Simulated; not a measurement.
# Te on the Co(0001) surface

Te atoms on one face of a Co(0001) slab of four planes, one for every four atoms of the outermost plane. The atoms were relaxed with PBE. Deeper planes are drawn paler.

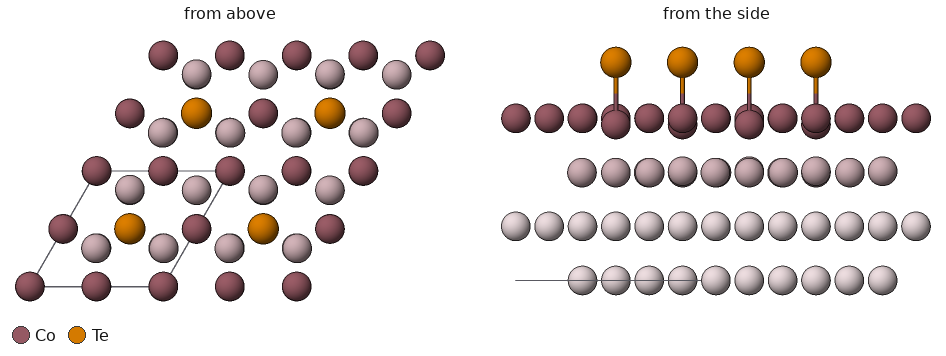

Each Te sits on top of one atom, 2.16 Å above the outermost plane of Co, with Te–Co distances of 2.34 Å. Whether another site would be lower in energy isn't told by this run.

Run time: 13 min on 4 threads of Arm Neoverse V1, shared host (relaxation of atoms and DOS, PBE, spin-polarised, Co16Te, 17 atoms, k-mesh 7×7×1, cutoff 420 eV).
